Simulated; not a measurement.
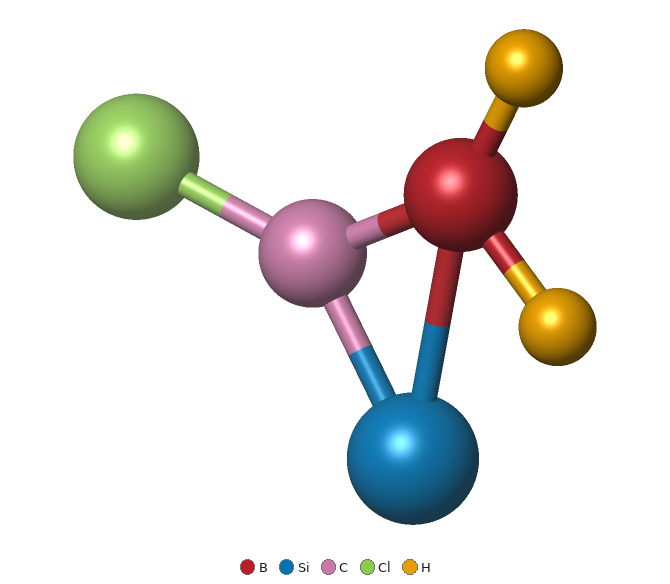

The picture shows a molecular structure as a ball-and-stick model.

Computed geometry: PBE0-D4/def2-TZVP optimisation. No frequency run is at hand to confirm it as a minimum.

Identify the structure.

It has 6 atoms: 1 carbon, 2 hydrogen, 1 boron, 1 chlorine and 1 silicon (CH2BClSi). This geometry has Cs symmetry. All atoms lie on one plane.

Timing: the PBE0-D4/def2-TZVP run behind this (6 atoms in its input) needed 39 s on 2 threads of Intel Xeon Platinum 8175M. The host was shared, so the time is rough. The program was a development build.
